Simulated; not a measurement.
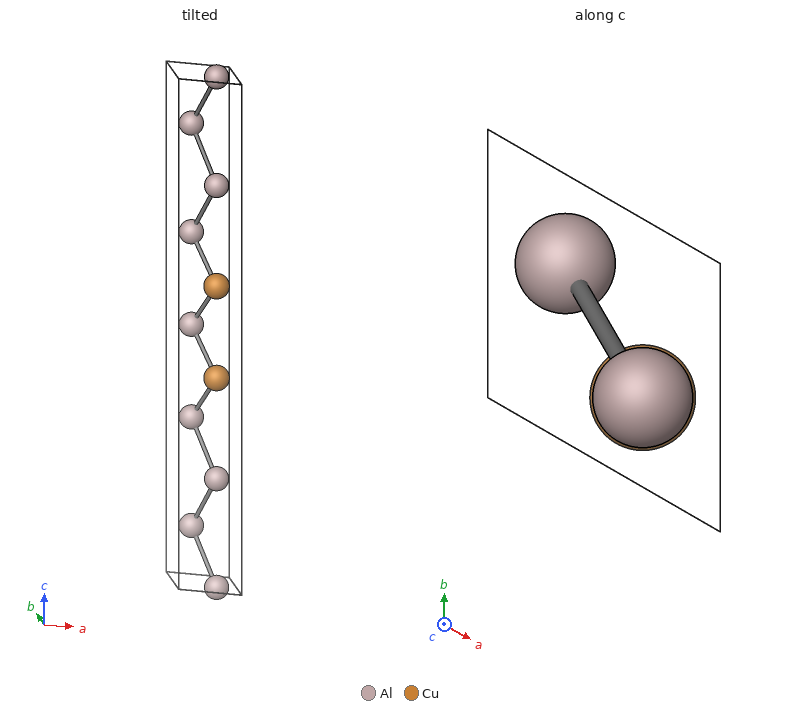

View slightly off an axis and along the c axis, drawn as a ball-and-stick model. Atoms at the boundary of the conventional unit cell (the box) are drawn once for each face, edge or corner they touch.

Al4Cu, space group P-6m2 (No. 187), a = 2.824 Å, b = 2.824 Å, c = 22.431 Å, α = 90.00°, β = 90.00°, γ = 120.00°. Provenance: a structure type filled with these elements by a generator (whether the compound takes this form wasn't checked). Earlier steps of the study, as a rule a relaxation of our own, may have changed the cell and positions, so they can lie some per cent off the listed ones. It went into a calculation with the program.

This one geometry was computed with an electronic-structure code (DFT, plane waves, PAW) at three levels of theory: LDA, PBE and r2SCAN.

Which level gives the highest pressure at this volume, and what does that say about its equilibrium volume?

Answer. Highest: PBE (0.0 GPa), which points to the largest equilibrium volume. Lowest, with the smallest volume: LDA (-4.8 GPa). Levels within 0.5 GPa of each other can't be told apart.

How does the band gap change with the level of theory?

Answer. All levels give a metal.

Collect the results in a table.

Answer.
| level | cutoff (eV) | k-mesh of the run's cell | gap (eV) | pressure (GPa) |
| --- | --- | --- | --- | --- |
| LDA | 420 | 18×18×2 | metal | -4.8 |
| PBE | 420 | 18×18×2 | metal | 0.0 |
| r2SCAN | 500 | 18×18×2 | metal | -3.4 |

Gaps are taken on the k-mesh, the band path or extra points of each run.

Wall times with 10 atoms in the input: LDA single point, 77 s; PBE single point, 78 s; r2SCAN single point, 1.9 min. They ran on 4 threads of Arm Neoverse V1. Launch command: `dft run input.yaml --threads 4 --pin off --max-ram 8192MiB --backend cpu --events-out ev --progress --plain --runs-dir out`. The times give a sense of scale, and aren't a controlled comparison. The hosts were shared, so the times are rough. The program was a development build.
